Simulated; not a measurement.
# CsBiSb: a trial structure relaxed, part 3 of 4

Where does CsBiSb go from the start given, TbTiSi type (P4/nmm, No. 129)?

DFT PBE, scalar-relativistic, plane waves, PAW. Earlier steps stand in the parts before.

**4. The relaxation (candidate A)**

Contents of input.yaml:

```yaml
crystal:
  lattice:
    - [5.027232932, 0.0, 0.0]
    - [0.0, 5.027232932, 0.0]
    - [0.0, 0.0, 8.9130842636]
  atoms:
    - { symbol: Cs, position: [0.0, 0.0, 0.0] }
    - { symbol: Cs, position: [0.5, 0.5, 0.0] }
    - { symbol: Sb, position: [0.5, 0.0, 0.3268468591] }
    - { symbol: Sb, position: [0.0, 0.5, 0.6731531409] }
    - { symbol: Bi, position: [0.5, 0.0, 0.6605099542] }
    - { symbol: Bi, position: [0.0, 0.5, 0.3394900458] }
basis:
  ecutwfc: 420
kpoints:
  mp_grid: { grid: [8, 8, 4] }
hamiltonian:
  xc: pbe
scf:
  occupations: { method: gaussian, width: 0.1 }
output:
  forces: true
  stress: true
  eigenvalues: true
relax:
  adjacent_minimum: "off"
  f_tol: 0.01
  max_steps: 80
  cell: { stress_tol: 0.05 }
```

Command:

```bash
> dft run input.yaml --threads 1 --pin off --max-ram 2560MiB --backend cpu --events-out ev --progress --plain --runs-dir out
```

Standard output:

```text
Warning: RAYON_NUM_THREADS=1 ignored (pool sized by the plan → 1); use --threads N
Engine: dft, aarch64-unknown-linux-gnu
Pseudopotentials: kind: paw
Pseudopotential: Cs, paw, valence charge 9, recommended cutoff 420 eV (normal), Cs.paw
Pseudopotential: Sb, paw, valence charge 15, recommended cutoff 420 eV (normal), Sb.paw
Pseudopotential: Bi, paw, valence charge 15, recommended cutoff 420 eV (normal), Bi.paw
Functional definition: PBE
  parameter kappa = 0.804
  parameter beta = 0.06672455060314922
  exchange = pbe_x(kappa = kappa, mu = beta*pi^2/3)
  correlation = pbe_c(beta = beta)
Crystal: 6 atoms, lattice volume = 225.261 Å³
Basis set: ecut = 420 eV, 4393 PW (Γ), exchange–correlation on 72×72×120 points (8 copies of the dense FFT grid, shifted against one another)
Bands: 47, of which v1, the nominal top of the filled ones, is band 39 counted from 1 (38 counted from 0)
Symmetry: 16 space group operations
Space group: P4/nmm (ITA 129), of the structure as read, at distance tolerance 6.1e-5 Å
k-points: 45 of 256
Non-local potential: Cs, projectors of the file, l = 0: 3, l = 1: 2, l = 2: 2, l = 3: 2
Non-local potential: Sb, projectors of the file, l = 0: 2, l = 1: 2, l = 2: 2, l = 3: 2
Non-local potential: Bi, projectors of the file, l = 0: 2, l = 1: 2, l = 2: 2, l = 3: 2
PAW form: soft (Blöchl's): semilocal exchange-correlation on the pseudo side does not see the compensation charge
PAW one-centre angular grid: Cs, 194 points (default); XC on 64 Gauss nodes
PAW one-centre angular grid: Sb, 590 points (default); XC on 64 Gauss nodes
PAW one-centre angular grid: Bi, 590 points (default); XC on 64 Gauss nodes
Initial density: superposition of atomic densities (neutral atoms: chi_scale 0, normalization atom), corrected by the library's trained network
Initial wavefunctions: pseudopotential atomic-orbital guess
Functional: x = pbe(κ = 0.804, μ = 0.2195149727645171), c = pbe(β = 0.06672455060314922)
SCF iter   1: F=—  HF=-49103.545882 eV  |F-HF|=—  |Δ(HF+E_count)|=         —  Δρ=1.72e-3  dr2=3.02e-2  ethr=1.77e-3  ⟨swp⟩=10.6  Hψ=10270  notcnv=0
preconditioner: auto → Kerker (q_TF=auto, 2.286 Å⁻¹)  [metal: Δε(μ)=0.018 eV  Ē_g=8.581 eV  σ=0.100 eV  W_gap=0.10  n_scr=46 (ndim 8)  ℏωp=14.4 eV  f_vac=0.002  D(μ)=3.90/eV (n_scr^D=20)]
SCF iter   2: F=—  HF=-49103.544610 eV  |F-HF|=—  |Δ(HF+E_count)|=   1.27e-3  Δρ=9.64e-4  dr2=7.71e-3  ethr=3.88e-5  ⟨swp⟩=1.9  Hψ=3292  notcnv=0  defer=1
SCF iter   3: F=—  HF=-49103.544347 eV  |F-HF|=—  |Δ(HF+E_count)|=   2.62e-4  Δρ=3.34e-4  dr2=1.36e-3  ethr=9.89e-6  ⟨swp⟩=2.0  Hψ=2524  notcnv=0  defer=1
SCF iter   4: F=—  HF=-49103.544290 eV  |F-HF|=—  |Δ(HF+E_count)|=   5.76e-5  Δρ=1.94e-4  dr2=5.49e-4  ethr=1.74e-6  ⟨swp⟩=1.4  Hψ=2173  notcnv=0  defer=1
SCF iter   5: F=—  HF=-49103.544241 eV  |F-HF|=—  |Δ(HF+E_count)|=   4.86e-5  Δρ=5.42e-5  dr2=5.29e-5  ethr=7.04e-7  ⟨swp⟩=2.0  Hψ=2400  notcnv=0  defer=1
SCF iter   6: F=—  HF=-49103.544227 eV  |F-HF|=—  |Δ(HF+E_count)|=   1.35e-5  Δρ=2.54e-5  dr2=1.27e-5  ethr=6.78e-8  ⟨swp⟩=1.8  Hψ=2319  notcnv=0  defer=1
SCF iter   7: F=—  HF=-49103.544226 eV  |F-HF|=—  |Δ(HF+E_count)|=   1.28e-6  Δρ=8.54e-6  dr2=4.81e-7  ethr=1.62e-8  ⟨swp⟩=2.0  Hψ=2509  notcnv=0  defer=1
SCF iter   8: F=-49103.544226 eV  HF=-49103.544226 eV  |F-HF|=1.32e-8  |Δ(HF+E_count)|=   1.49e-7  Δρ=3.08e-6  dr2=3.33e-8  ethr=1.28e-10  ⟨swp⟩=11.6  Hψ=11152  notcnv=0
SCF 1 converged in 8 iterations: F = -49103.544226 eV  dr2 = 3.33e-8
relax step   1: F+E_penalty+E_count = -49103.54422637 eV  Δ(F+E_penalty+E_count) = +0.000e0 eV  max|allowed force component| = 2.206e-1 eV/Å  Δτ_max = 0.0000 Å  P = -0.154 GPa  Ω = 225.261 Å³  (8 SCF iters, dr2 threshold 1.00e-7 eV, accepted)
Crystal: 6 atoms, lattice volume = 225.157 Å³
Basis set: ecut = 420 eV, 4385 PW (Γ), exchange–correlation on 72×72×120 points (8 copies of the dense FFT grid, shifted against one another)
Initial density: handed on by an earlier stage of this run
Initial wavefunctions: those handed on with the density
iter 1 solved again at ethr=9.33e-6 eV; its pass at ethr=3.10e-3 eV (dr2=7.27e-3 eV) is discarded
SCF iter   1: F=—  HF=-49103.572305 eV  |F-HF|=—  |Δ(HF+E_count)|=         —  Δρ=1.11e-3  dr2=7.23e-3  ethr=9.33e-6  ⟨swp⟩=2.0  Hψ=11445  notcnv=0
preconditioner: auto → Kerker (q_TF=auto, 2.286 Å⁻¹)  [metal: Δε(μ)=0.027 eV  Ē_g=8.590 eV  σ=0.100 eV  W_gap=0.15  n_scr=46 (ndim 8)  ℏωp=14.4 eV  f_vac=0.001  D(μ)=3.92/eV (n_scr^D=20)]
SCF iter   2: F=—  HF=-49103.571396 eV  |F-HF|=—  |Δ(HF+E_count)|=   9.09e-4  Δρ=6.94e-4  dr2=4.00e-3  ethr=9.26e-6  ⟨swp⟩=1.0  Hψ=2115  notcnv=0
SCF iter   3: F=—  HF=-49103.570519 eV  |F-HF|=—  |Δ(HF+E_count)|=   8.77e-4  Δρ=1.73e-4  dr2=3.83e-4  ethr=5.12e-6  ⟨swp⟩=2.5  Hψ=3008  notcnv=0
SCF iter   4: F=—  HF=-49103.570471 eV  |F-HF|=—  |Δ(HF+E_count)|=   4.76e-5  Δρ=5.25e-5  dr2=2.19e-5  ethr=4.91e-7  ⟨swp⟩=2.0  Hψ=2628  notcnv=0
SCF iter   5: F=—  HF=-49103.570470 eV  |F-HF|=—  |Δ(HF+E_count)|=   9.96e-7  Δρ=1.95e-5  dr2=1.64e-6  ethr=2.81e-8  ⟨swp⟩=2.0  Hψ=3164  notcnv=0
SCF iter   6: F=-49103.570470 eV  HF=-49103.570470 eV  |F-HF|=4.56e-8  |Δ(HF+E_count)|=   3.68e-7  Δρ=7.40e-6  dr2=1.90e-7  ethr=7.69e-10  ⟨swp⟩=8.7  Hψ=10320  notcnv=0
SCF 2 converged in 6 iterations: F = -49103.570470 eV  dr2 = 1.90e-7
relax step   2: F+E_penalty+E_count = -49103.57047042 eV  Δ(F+E_penalty+E_count) = -2.624e-2 eV  max|allowed force component| = 1.002e-2 eV/Å  Δτ_max = 0.0233 Å  P = +0.151 GPa  Ω = 225.157 Å³  energy of the carried Pulay correction = +1.126e-5 eV  (6 SCF iters, dr2 threshold 6.00e-7 eV, accepted)
Crystal: 6 atoms, lattice volume = 227.473 Å³
Basis set: ecut = 420 eV, 4429 PW (Γ), exchange–correlation on 72×72×120 points (8 copies of the dense FFT grid, shifted against one another)
iter 1 solved again at ethr=5.22e-5 eV; its pass at ethr=3.10e-3 eV (dr2=4.07e-2 eV) is discarded
SCF iter   1: F=—  HF=-49103.588805 eV  |F-HF|=—  |Δ(HF+E_count)|=         —  Δρ=1.30e-3  dr2=4.09e-2  ethr=5.22e-5  ⟨swp⟩=1.2  Hψ=11786  notcnv=0
preconditioner: auto → Kerker (q_TF=auto, 2.283 Å⁻¹)  [metal: Δε(μ)=0.057 eV  Ē_g=8.563 eV  σ=0.100 eV  W_gap=0.31  n_scr=46 (ndim 8)  ℏωp=14.4 eV  f_vac=0.002  D(μ)=3.47/eV (n_scr^D=16)]
SCF iter   2: F=—  HF=-49103.585688 eV  |F-HF|=—  |Δ(HF+E_count)|=   3.12e-3  Δρ=9.16e-4  dr2=2.27e-2  ethr=5.22e-5  ⟨swp⟩=1.0  Hψ=2115  notcnv=0
SCF iter   3: F=—  HF=-49103.581996 eV  |F-HF|=—  |Δ(HF+E_count)|=   3.69e-3  Δρ=2.83e-4  dr2=1.73e-3  ethr=2.92e-5  ⟨swp⟩=2.0  Hψ=2340  notcnv=0
SCF iter   4: F=—  HF=-49103.581731 eV  |F-HF|=—  |Δ(HF+E_count)|=   2.65e-4  Δρ=1.21e-4  dr2=7.02e-5  ethr=2.22e-6  ⟨swp⟩=2.0  Hψ=3108  notcnv=0
SCF iter   5: F=—  HF=-49103.581760 eV  |F-HF|=—  |Δ(HF+E_count)|=   2.84e-5  Δρ=3.53e-5  dr2=5.62e-6  ethr=9.00e-8  ⟨swp⟩=2.0  Hψ=3337  notcnv=0
SCF iter   6: F=—  HF=-49103.581763 eV  |F-HF|=—  |Δ(HF+E_count)|=   2.90e-6  Δρ=1.44e-5  dr2=8.98e-7  ethr=7.21e-9  ⟨swp⟩=2.0  Hψ=3881  notcnv=0
SCF iter   7: F=-49103.581763 eV  HF=-49103.581763 eV  |F-HF|=3.38e-8  |Δ(HF+E_count)|=   6.90e-7  Δρ=4.99e-6  dr2=1.27e-7  ethr=5.71e-10  ⟨swp⟩=9.0  Hψ=9445  notcnv=0
SCF 3 converged in 7 iterations: F = -49103.581763 eV  dr2 = 1.27e-7
relax step   3: F+E_penalty+E_count = -49103.58176338 eV  Δ(F+E_penalty+E_count) = -1.129e-2 eV  max|allowed force component| = 4.522e-2 eV/Å  Δτ_max = 0.0059 Å  P = +0.095 GPa  Ω = 227.473 Å³  energy of the carried Pulay correction = -2.385e-4 eV  (7 SCF iters, dr2 threshold 4.46e-7 eV, accepted)
Crystal: 6 atoms, lattice volume = 228.172 Å³
iter 1 solved again at ethr=1.58e-6 eV; its pass at ethr=3.10e-3 eV (dr2=1.23e-3 eV) is discarded
SCF iter   1: F=—  HF=-49103.582380 eV  |F-HF|=—  |Δ(HF+E_count)|=         —  Δρ=2.79e-4  dr2=1.30e-3  ethr=1.58e-6  ⟨swp⟩=2.9  Hψ=10131  notcnv=0
preconditioner: auto → Kerker (q_TF=auto, 2.281 Å⁻¹)  [metal: Δε(μ)=0.019 eV  Ē_g=8.547 eV  σ=0.100 eV  W_gap=0.10  n_scr=46 (ndim 8)  ℏωp=14.3 eV  f_vac=0.002  D(μ)=3.68/eV (n_scr^D=16)]
SCF iter   2: F=—  HF=-49103.582269 eV  |F-HF|=—  |Δ(HF+E_count)|=   1.11e-4  Δρ=1.72e-4  dr2=6.09e-4  ethr=1.58e-6  ⟨swp⟩=1.0  Hψ=2115  notcnv=0
SCF iter   3: F=—  HF=-49103.582173 eV  |F-HF|=—  |Δ(HF+E_count)|=   9.59e-5  Δρ=4.74e-5  dr2=4.03e-5  ethr=7.81e-7  ⟨swp⟩=2.0  Hψ=2416  notcnv=0
SCF iter   4: F=—  HF=-49103.582168 eV  |F-HF|=—  |Δ(HF+E_count)|=   4.87e-6  Δρ=2.51e-5  dr2=3.87e-6  ethr=5.17e-8  ⟨swp⟩=2.0  Hψ=3315  notcnv=0
SCF iter   5: F=—  HF=-49103.582168 eV  |F-HF|=—  |Δ(HF+E_count)|=   5.77e-8  Δρ=8.17e-6  dr2=3.04e-7  ethr=4.96e-9  ⟨swp⟩=2.0  Hψ=2852  notcnv=0
SCF iter   6: F=-49103.582169 eV  HF=-49103.582168 eV  |F-HF|=3.02e-8  |Δ(HF+E_count)|=   1.62e-7  Δρ=3.26e-6  dr2=4.74e-8  ethr=1.64e-10  ⟨swp⟩=7.7  Hψ=9684  notcnv=0
SCF 4 converged in 6 iterations: F = -49103.582169 eV  dr2 = 4.74e-8
relax step   4: F+E_penalty+E_count = -49103.58216851 eV  Δ(F+E_penalty+E_count) = -4.051e-4 eV  max|allowed force component| = 4.906e-3 eV/Å  Δτ_max = 0.0076 Å  P = +0.001 GPa  Ω = 228.172 Å³  energy of the carried Pulay correction = -3.133e-4 eV  (6 SCF iters, dr2 threshold 1.28e-7 eV, accepted)
Initial wavefunctions: pseudopotential atomic-orbital guess (no wavefunctions were taken with the density)
iter 1 solved again at ethr=4.21e-6 eV; its pass at ethr=3.10e-3 eV (dr2=3.29e-3 eV) is discarded
SCF iter   1: F=—  HF=-49103.581934 eV  |F-HF|=—  |Δ(HF+E_count)|=         —  Δρ=1.07e-4  dr2=9.56e-7  ethr=4.21e-6  ⟨swp⟩=2.9  Hψ=14645  notcnv=0
eigensolver tolerance schedule: the retry pair's looser diagonalisation over-reported the residual by 3436.55 of it (diagonalisation noise at an unbounded share of the residual, at the tolerance the schedule requests for it); recorded, not acted on — ethr = c·dr2/N_el stays at c = 1.0e-1
preconditioner: auto → Kerker (q_TF=auto, 2.281 Å⁻¹)  [metal: Δε(μ)=0.025 eV  Ē_g=8.541 eV  σ=0.100 eV  W_gap=0.14  n_scr=46 (ndim 8)  ℏωp=14.3 eV  f_vac=0.002  D(μ)=3.71/eV (n_scr^D=16)]
SCF iter   2: F=—  HF=-49103.582286 eV  |F-HF|=—  |Δ(HF+E_count)|=   3.51e-4  Δρ=5.42e-5  dr2=2.50e-7  ethr=1.23e-9  ⟨swp⟩=3.6  Hψ=5368  notcnv=0
SCF iter   3: F=—  HF=-49103.582377 eV  |F-HF|=—  |Δ(HF+E_count)|=   9.15e-5  Δρ=2.26e-5  dr2=5.85e-8  ethr=3.21e-10  ⟨swp⟩=2.2  Hψ=3071  notcnv=0
SCF iter   4: F=—  HF=-49103.582396 eV  |F-HF|=—  |Δ(HF+E_count)|=   1.89e-5  Δρ=1.10e-6  dr2=5.78e-9  ethr=7.50e-11  ⟨swp⟩=2.0  Hψ=2915  notcnv=0
SCF iter   5: F=—  HF=-49103.582396 eV  |F-HF|=—  |Δ(HF+E_count)|=   6.97e-9  Δρ=3.99e-7  dr2=8.82e-10  ethr=7.41e-12  ⟨swp⟩=2.0  Hψ=3204  notcnv=0
SCF iter   6: F=—  HF=-49103.582396 eV  |F-HF|=—  |Δ(HF+E_count)|=  8.00e-10  Δρ=1.89e-7  dr2=1.43e-10  ethr=1.13e-12  ⟨swp⟩=2.0  Hψ=3017  notcnv=0
SCF iter   7: F=-49103.582396 eV  HF=-49103.582396 eV  |F-HF|=2.18e-11  |Δ(HF+E_count)|=    0.00e0  Δρ=4.18e-8  dr2=1.67e-11  ethr=1.00e-12  ⟨swp⟩=6.8  Hψ=9002  notcnv=0
SCF 5 converged in 7 iterations: F = -49103.582396 eV  dr2 = 1.67e-11
relax step   5: F+E_penalty+E_count = -49103.58239589 eV  Δ(F+E_penalty+E_count) = -2.274e-4 eV  max|allowed force component| = 4.849e-3 eV/Å  Δτ_max = 0.0000 Å  P = +0.000 GPa  Ω = 228.172 Å³  stress off target by 6.41e-3 GPa  SCF on the basis re-selected at this cell (its energy is not comparable with the rows above)  (7 SCF iters)
basis re-selected at this cell: Δ(F+E_penalty+E_count) = -2.274e-4 eV, ΔP = -0.001 GPa vs the last step (what re-selecting the basis moved, of the pressure what is left beyond the Pulay correction that the steps carried, after the strain that the cell walked since its last selection, with what the two solves' SCF thresholds leave and, on support functions, any second-order correction that the steps lacked; it is no measure of the basis error at this ecutwfc). This SCF's stress stands 6.41e-3 GPa from its target on what of the cell is left free (relax.cell.stress_tol is 5.00e-2 GPa) and its largest allowed force component is 4.85e-3 eV/Å (relax.f_tol is 1.00e-2 eV/Å): within both
SCF converged after 7 iterations
Free energy (F): -49103.582396 eV
Harris-Foulkes:  -49103.582396 eV  (|F-HF|=2.18e-11)
Internal energy: -49103.563838 eV  (E = F + TS)
E sigma→0 (E₀):  -49103.573117 eV
Entropy (-TS):   -0.018558 eV (-3.093 meV/atom)
Fermi energy:    8.658782 eV
--- Per-component energies (eV) ---
  E_band       = -685.302154
  E_kinetic    = 1302.922112
  E_local      = -7551.783018  (includes V_loc(G=0)·N_el)
  E_nonlocal   = 1903.419962
  E_hartree    = 2998.190424
  E_xc         = -926.878936
  E_vxc        = -732.632508  (∫ρ·V_xc dr)
  E_paw        = -40611.225801  (= ΣΔE_a)
  E_vpaw       = -1603.608480  (= ΣTr[D̂ρ^β])
  E_aug_tail   = -0.000876  (compensation charges beyond the density's cutoff)
  E_ewald      = -6218.207705
  E_smearing   = -0.018558  (= −TS)
  E_closure    = -0.000000  (closes the sum)
  Σ components = -49103.582396   (vs F -49103.582396, Δ=0.00e0)
--- Forces (eV/Å), atoms counted from 1 ---
  atom   1  Cs     0.00000000     0.00000000    -0.00000000
  atom   2  Cs     0.00000000     0.00000000     0.00000000
  atom   3  Sb     0.00000000     0.00000000     0.00199654
  atom   4  Sb     0.00000000     0.00000000    -0.00199654
  atom   5  Bi     0.00000000     0.00000000    -0.00484872
  atom   6  Bi     0.00000000     0.00000000     0.00484872
  max |Σ_I F_I| component: 2.03e-20 eV/Å
--- Stress (GPa, compression-positive) ---
        0.003542       0.000000       0.000000
        0.000000       0.003542       0.000000
        0.000000       0.000000      -0.006412
  P = ⅓ Tr σ = 0.0002 GPa (0.002 kbar)
--- Band table (eV; the first three rows and the last of 45) ---
  k-point 0: bands = ["-20.3545", "-20.3544", "-20.3327", "-20.3327", "-20.3317", "-20.3317", "-20.2974", "-20.2971", "-20.2931", "-20.2924", "-14.9094", "-14.3900", "-14.2884", "-14.2791", "-14.2502", "-14.2502", "-14.2454", "-14.2454", "-14.1985", "-14.1970", "-14.1935", "-14.1895", "-3.1188", "-2.5797", "-2.4533", "-2.4533", "-1.3131", "-1.0534", "-0.7499", "-0.7499", "0.1915", "1.0376", "4.7901", "5.9200", "5.9200", "6.1515", "6.8281", "6.8281", "9.4942", "9.9368", "10.0151", "10.0151", "10.0846", "10.2927", "10.9197", "11.0318", "11.0318"]
  k-point 1: bands = ["-20.3546", "-20.3544", "-20.3326", "-20.3326", "-20.3317", "-20.3317", "-20.2974", "-20.2971", "-20.2931", "-20.2925", "-14.9094", "-14.3900", "-14.2878", "-14.2797", "-14.2502", "-14.2502", "-14.2455", "-14.2455", "-14.1999", "-14.1957", "-14.1935", "-14.1895", "-3.2734", "-2.4529", "-2.4529", "-2.2744", "-1.3553", "-1.0535", "-0.7498", "-0.7498", "-0.0368", "1.0266", "5.1774", "5.7859", "5.7859", "6.4504", "7.0718", "7.0718", "8.5279", "8.9987", "9.9273", "9.9273", "10.0861", "10.6024", "11.1071", "11.1700", "11.1700"]
  k-point 2: bands = ["-20.3546", "-20.3544", "-20.3327", "-20.3327", "-20.3317", "-20.3317", "-20.2974", "-20.2971", "-20.2931", "-20.2925", "-14.9093", "-14.3900", "-14.2872", "-14.2804", "-14.2502", "-14.2502", "-14.2455", "-14.2455", "-14.2007", "-14.1949", "-14.1935", "-14.1895", "-3.3705", "-2.4526", "-2.4526", "-1.9465", "-1.4635", "-1.0535", "-0.7497", "-0.7497", "-0.2644", "1.0108", "5.6790", "5.6868", "5.6868", "6.9602", "7.2953", "7.2953", "7.8327", "8.0160", "9.8580", "9.8580", "10.0875", "10.8728", "11.0217", "11.0217", "11.4622"]
  k-point 44: bands = ["-20.3543", "-20.3543", "-20.3328", "-20.3328", "-20.3317", "-20.3317", "-20.2966", "-20.2966", "-20.2929", "-20.2929", "-14.6448", "-14.6448", "-14.2834", "-14.2834", "-14.2512", "-14.2512", "-14.2402", "-14.2402", "-14.1970", "-14.1970", "-14.1933", "-14.1933", "-2.9797", "-2.9797", "-2.2385", "-2.2385", "-1.4156", "-1.4156", "-0.5100", "-0.5100", "0.3428", "0.3428", "4.9321", "4.9321", "5.6615", "5.6615", "5.8949", "5.8949", "10.3847", "10.3847", "10.7554", "10.7554", "10.9284", "10.9284", "11.8070", "11.8070", "12.5671"]
--- Relaxed structure (4 steps of the walk, 4 accepted, 1 SCFs on fresh bases) ---
  F+E_penalty+E_count = -49103.58239589 eV   max|allowed force component| = 4.849e-3 eV/Å   (the final SCF, on the basis selected at the relaxed cell)
  cell:  # Å, volume = 228.1716 Å³
    - [5.1240692460787844, -3.1825175942763296e-34, 0.0]
    - [-3.1825175942763296e-34, 5.1240692460787844, 0.0]
    - [0.0, 0.0, 8.690234947159073]
  atoms:
    - { symbol: Cs, position: [-2.0576628191208167e-36, 2.0264861097401983e-37, -1.621888511198098e-20] }
    - { symbol: Cs, position: [0.5, 0.5, -1.621888511198098e-20] }
    - { symbol: Sb, position: [0.5, -7.139466448161628e-37, 0.32723872547816557] }
    - { symbol: Sb, position: [4.0779135869848896e-36, 0.5, 0.6727612745218345] }
    - { symbol: Bi, position: [0.5, -3.959442091338562e-37, 0.6592050595650063] }
    - { symbol: Bi, position: [3.3670846131067915e-37, 0.5, 0.3407949404349936] }
```

Wall time 3.1 min (1 thread of Arm Neoverse V1, shared host); peak memory 0.69 GiB.

Relaxation path:

```
step  energy from step 1 (eV/cell)  largest force component (eV/Å)  pressure (GPa)  volume (Å³)
   1                        0.0000                          0.2206           -0.15       225.26
   2                       -0.0262                          0.0100            0.15       225.16
   3                       -0.0375                          0.0452            0.10       227.47
   4                       -0.0379                          0.0049            0.00       228.17
   5                       -0.0382                          0.0048            0.00       228.17
```

Step 1 is the start. Step 5 repeats the geometry before it on a plane-wave basis chosen anew for that cell, so its energy need not be comparable with the rows above.

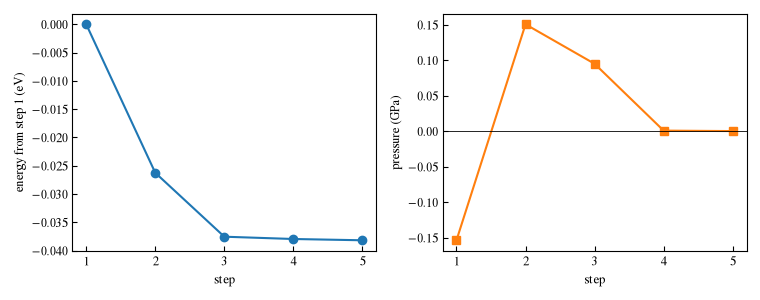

Energy and pressure along the relaxation.

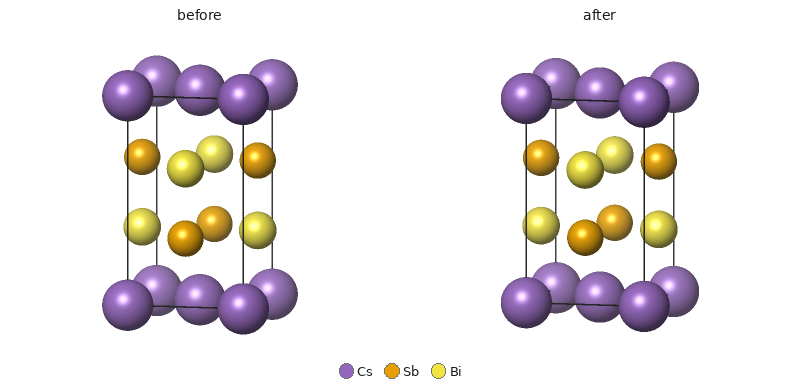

Before and after, at one scale.

|  | before | after | change |
| --- | --- | --- | --- |
| a (Å) | 5.027 | 5.124 | +1.9 % |
| b (Å) | 5.027 | 5.124 | +1.9 % |
| c (Å) | 8.913 | 8.690 | -2.5 % |
| volume (Å³/atom) | 37.54 | 38.03 | +1.3 % |
| shortest distance (Å) | 2.974 | 2.885 | -3.0 % |
| space group (0.01 Å) | P4/nmm | P4/nmm | same |

Forces and stress were held to the start's 16 operations: a distortion of lower symmetry was not tested.

[end of part 3 of 4]
